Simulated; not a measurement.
# Single-point calculation of Te

The run: single-point calculation of Te (Im-3m, 1 atom in the cell). Method and program: DFT, PBE, plane waves, PAW, no spin polarisation.

Figures and captions count atoms from 1; the log counts them from 0 in places.

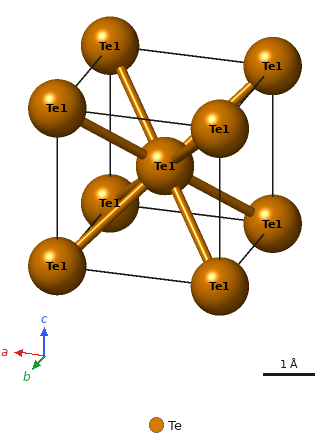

*The structure (ball-and-stick view of the cell 2 times as large as that of the calculation, set on its symmetry axes, seen at an oblique angle; atoms are numbered from 1 in the order of the input).*

Near neighbours in the crystal (not all of them lie inside the picture): Te has 8 Te at 2.93 Å.

Key numbers

- outcome: converged
- space group (tolerance 0.01 Å): Im-3m (229)
- electrons treated: 16
- free energy: −6978.6259 eV
- Fermi energy: 19.092 eV
- pressure: 51.27 GPa
- largest force (length of the vector): under 0.001 eV/Å
- hardware: 1 thread of Arm Neoverse V1, 24 GiB of memory available, shared host
- wall time: 2.4 s
- peak memory: 0.28 GiB

Remarks

Settings chosen away from the usual ones: scf.convergence.dr2_threshold = 1e-09. The program warns: the SCF threshold is looser than advised for the printed stress. The cell is under a pressure of 51 GPa at this level, so it is not at its equilibrium volume.

The input
```yaml
crystal:
  lattice:
    - [-1.6941560784, 1.6941560784, 1.6941560784]
    - [1.6941560784, -1.6941560784, 1.6941560784]
    - [1.6941560784, 1.6941560784, -1.6941560784]
  atoms:
    - { symbol: Te, position: [0.0, 0.0, 0.0] }
kpoints:
  mp_grid: { grid: [14, 14, 14] }
scf:
  occupations: { method: fermi_dirac, width: 0.05 }
  convergence: { dr2_threshold: 1.0e-09 }
hamiltonian:
  xc: pbe
  pseudopotentials: { kind: paw }
output:
  forces: true
  stress: true
  eigenvalues: true
  populations: true
  write_density: true
  write_potential: true
  elf: true
  volumetric_format: npy
```

Launch command:
```bash
dft run input.yaml --threads 1 --pin off --max-ram 2048MiB --backend cpu --events-out ev --progress --plain --runs-dir out
```

What the program printed
```
Warning: output.stress: scf.convergence.dr2_threshold = 1e-9 eV is looser than the 1e-10 eV advised for a printed stress (1e-10 eV for each atom of the cell: 1). What an SCF threshold leaves in a stress goes as its square root, and in the free energy as the threshold itself, and one threshold admits the most on a small cell: of the crystals measured, under no hybrid functional and no lock of the moments, on runs that ended without the residual-converged pass, on stresses that held no estimate of that error, the worst erred by over 100 MPa in a component at 1e-7 eV an atom and by under 5 at 1e-10. Set scf.convergence.dr2_threshold to 1e-10 eV or tighter. The threshold is an SCF's pass mark: one that does not reach it within its budget of iterations ends unconverged, or closes short of it on a stop that the run arms, and scf.convergence.dr2_threshold's page says what that costs each kind of run
Engine: dft, aarch64-unknown-linux-gnu
Pseudopotentials: kind: paw
Pseudopotential: Te, paw, valence charge 16, recommended cutoff 420 eV (normal), Te.paw
Functional definition: PBE
  parameter kappa = 0.804
  parameter beta = 0.06672455060314922
  exchange = pbe_x(kappa = kappa, mu = beta*pi^2/3)
  correlation = pbe_c(beta = beta)
Crystal: 1 atoms, lattice volume = 19.450 Å³
Basis set: ecut = 420 eV, 381 PW (Γ), exchange–correlation on 40×40×40 points (8 copies of the dense FFT grid, shifted against one another)
Bands: 12, of which v1, the nominal top of the filled ones, is band 8 counted from 1 (7 counted from 0)
Symmetry: 48 space group operations
Space group: Im-3m (ITA 229), of the structure as read, at distance tolerance 2.7e-5 Å
k-points: 104 of 2744
Non-local potential: Te, projectors of the file, l = 0: 2, l = 1: 2, l = 2: 2, l = 3: 2
PAW form: soft (Blöchl's): semilocal exchange-correlation on the pseudo side does not see the compensation charge
PAW one-centre angular grid: Te, 590 points (default); XC on 64 Gauss nodes
Initial density: superposition of atomic densities (neutral atoms: chi_scale 0, normalization atom), corrected by the library's trained network
Initial wavefunctions: pseudopotential atomic-orbital guess
Functional: x = pbe(κ = 0.804, μ = 0.2195149727645171), c = pbe(β = 0.06672455060314922)
SCF iter   1: F=—  HF=-6978.625873 eV  |F-HF|=—  |Δ(HF+E_count)|=         —  Δρ=3.18e-3  dr2=1.14e-3  ethr=1.77e-3  ⟨swp⟩=5.2  Hψ=7539  notcnv=0
preconditioner: auto → Kerker (q_TF=auto, 2.641 Å⁻¹)  [metal: Δε(μ)=0.089 eV  Ē_g=14.821 eV  σ=0.050 eV  W_gap=0.42  n_scr=12 (ndim 8)  ℏωp=20.6 eV  f_vac=0.000  D(μ)=0.73/eV (n_scr^D=0)]
SCF iter   2: F=—  HF=-6978.625707 eV  |F-HF|=—  |Δ(HF+E_count)|=   1.66e-4  Δρ=2.00e-3  dr2=4.17e-4  ethr=7.14e-6  ⟨swp⟩=2.2  Hψ=2756  notcnv=0
SCF iter   3: F=—  HF=-6978.625889 eV  |F-HF|=—  |Δ(HF+E_count)|=   1.82e-4  Δρ=6.51e-4  dr2=6.63e-5  ethr=2.60e-6  ⟨swp⟩=1.0  Hψ=1229  notcnv=0
SCF iter   4: F=—  HF=-6978.625882 eV  |F-HF|=—  |Δ(HF+E_count)|=   6.59e-6  Δρ=1.71e-4  dr2=3.77e-6  ethr=4.15e-7  ⟨swp⟩=2.3  Hψ=1612  notcnv=0
SCF iter   5: F=—  HF=-6978.625880 eV  |F-HF|=—  |Δ(HF+E_count)|=   2.17e-6  Δρ=1.94e-5  dr2=2.88e-8  ethr=2.35e-8  ⟨swp⟩=2.0  Hψ=2063  notcnv=0
SCF iter   6: F=—  HF=-6978.625881 eV  |F-HF|=—  |Δ(HF+E_count)|=   8.77e-7  Δρ=3.32e-6  dr2=8.36e-10  ethr=6.25e-12  ⟨swp⟩=5.4  Hψ=6618  notcnv=0
SCF iter   7: F=-6978.625881 eV  HF=-6978.625881 eV  |F-HF|=9.09e-13  |Δ(HF+E_count)|=   1.41e-9  Δρ=4.03e-7  dr2=1.54e-11  ethr=5.22e-12  ⟨swp⟩=6.0  Hψ=5212  notcnv=0
SCF 1 converged in 7 iterations: F = -6978.625881 eV  dr2 = 1.54e-11
  greatest PAW one-centre occupation: 0.998 electrons in one spin orbital (limit 2), on the Te atom at site 0 (counted from 0), in its partial waves of l = 2
```

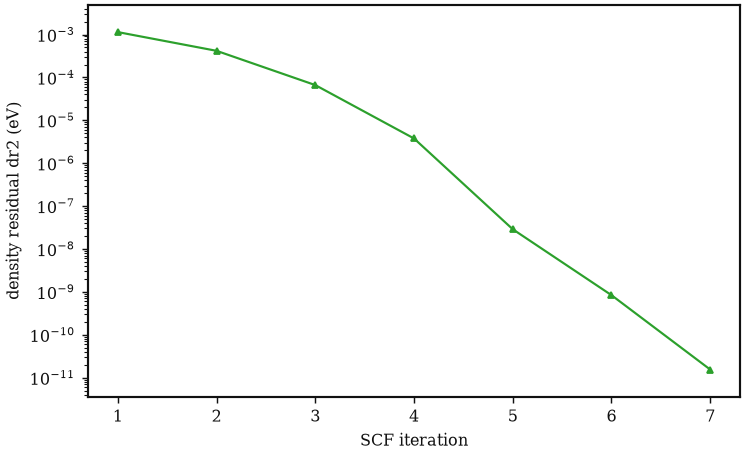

*Convergence of the self-consistent field: density residual dr2 against the SCF iteration.*

The residual falls at every step.

```
SCF converged after 7 iterations
Free energy (F): -6978.625881 eV
Harris-Foulkes:  -6978.625881 eV  (|F-HF|=9.09e-13)
Internal energy: -6978.619978 eV  (E = F + TS)
E sigma→0 (E₀):  -6978.622930 eV
Entropy (-TS):   -0.005903 eV (-5.903 meV/atom)
Fermi energy:    19.092321 eV
--- Per-component energies (eV) ---
  E_band       = -116.195536
  E_kinetic    = 188.394000
  E_local      = -668.205242  (includes V_loc(G=0)·N_el)
  E_nonlocal   = -309.997468
  E_hartree    = 581.037887
  E_xc         = -128.030467
  E_vxc        = -109.181734  (∫ρ·V_xc dr)
  E_paw        = -4662.169180  (= ΣΔE_a)
  E_vpaw       = -379.280661  (= ΣTr[D̂ρ^β])
  E_aug_tail   = -0.000161  (compensation charges beyond the density's cutoff)
  E_ewald      = -1979.649347
  E_smearing   = -0.005903  (= −TS)
  E_closure    = 0.000000  (closes the sum)
  Σ components = -6978.625881   (vs F -6978.625881, Δ=0.00e0)
--- Forces (eV/Å), atoms counted from 1 ---
  atom   1  Te    -0.00000000     0.00000000    -0.00000000
  max |Σ_I F_I| component: 2.26e-31 eV/Å
--- Stress (GPa, compression-positive) ---
       51.270342       0.000000       0.000000
        0.000000      51.270342       0.000000
       -0.000000      -0.000000      51.270342
  P = ⅓ Tr σ = 51.2703 GPa (512.703 kbar)
--- Band table (eV; the first three rows and the last of 104) ---
  k-point 0: bands = ["-18.9055", "-18.9055", "-18.9055", "-18.7930", "-18.7930", "1.3382", "24.6141", "24.6141", "24.6141", "30.2342", "30.2342", "30.2342"]
  k-point 1: bands = ["-18.9072", "-18.9022", "-18.8962", "-18.7950", "-18.7934", "1.4761", "23.5066", "24.0855", "24.4634", "28.8500", "29.0493", "29.9837"]
  k-point 2: bands = ["-18.9118", "-18.8936", "-18.8700", "-18.8001", "-18.7945", "1.8895", "21.0662", "22.9678", "24.0322", "27.6992", "27.9251", "29.8254"]
  k-point 103: bands = ["-18.9119", "-18.9119", "-18.7318", "-18.7318", "-18.7318", "11.7453", "14.4887", "14.4887", "14.4887", "20.2749", "20.2749", "36.0611"]
--- Löwdin populations: 1 site ---
  site symbol       q [e]
     0     Te     15.8705
  spilling = 0.008096 (of n_electrons = 16.000000)
```

File populations.tsv
```
# site	symbol	l	j	q
# orbitals = lowdin
# n_electrons = 16.000000
# spilling = 0.008096
0	Te	0_5S	-	1.908809
0	Te	1_5P	-	3.962656
0	Te	2_4D	-	9.999004
```

File v_z.tsv
```
# z_ang	v_es[eV]	v_tot[eV]
# format = dft-planar-average/11
# xc	pbe
# density_cutoff_ev	1680
# datasets	Te=:simpson_from_first_knot:soft
# lattice	-1.694156078	1.694156078	1.694156078
# lattice	1.694156078	-1.694156078	1.694156078
# lattice	1.694156078	1.694156078	-1.694156078
# sites	1
# site	52	0.000000000	0.000000000	0.000000000
0.000000	1.699609e1	3.051676e0
0.146718	1.647848e1	2.612592e0
0.293436	1.514053e1	1.521353e0
0.440155	1.351426e1	3.159394e-1
0.586873	1.220816e1	-4.213590e-1
0.733591	1.168437e1	-2.972113e-1
0.880309	1.214533e1	7.772742e-1
1.027028	1.345685e1	2.588410e0
1.173746	1.511187e1	4.622296e0
1.320464	1.638109e1	6.133959e0
1.467182	1.681533e1	6.649684e0
1.613900	1.638109e1	6.133959e0
1.760619	1.511187e1	4.622296e0
1.907337	1.345685e1	2.588410e0
2.054055	1.214533e1	7.772742e-1
2.200773	1.168437e1	-2.972113e-1
2.347492	1.220816e1	-4.213590e-1
2.494210	1.351426e1	3.159394e-1
2.640928	1.514053e1	1.521353e0
2.787646	1.647848e1	2.612592e0
```

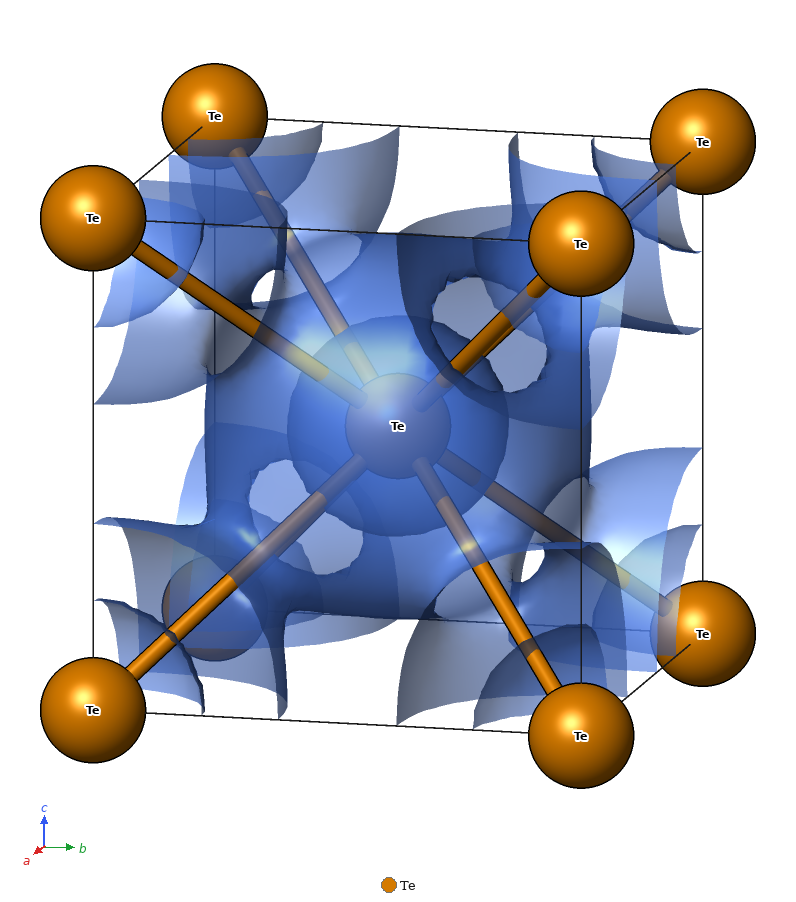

*Isosurface of the electron localisation function at 0.4 (blue), seen slightly off an axis. Core shells and regions of very low density are left out. Sticks mark near contacts. The outline is the cell set on symmetry axes.*

The ELF exceeds this value in one network that runs through the whole crystal, counted in one cell of 2 atoms. Along the contacts the grid gives the following. Te–Te (2.93 Å): the ELF is about 0.50 at the midpoint. The fields are those of the smooth PAW valence density.

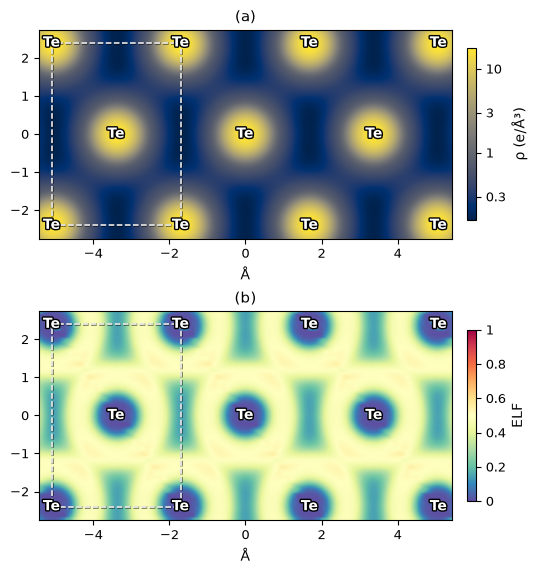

*(a) valence electron density; (b) ELF on the (011̄) plane of the conventional cell.*

Atoms in the plane: Te. Te–Te (2.93 Å): ρ is about 0.34 e/Å³ halfway; the ELF is about 0.50 at the midpoint. Away from the nuclei the density in this plane falls to 0.16 e/Å³ at its lowest.
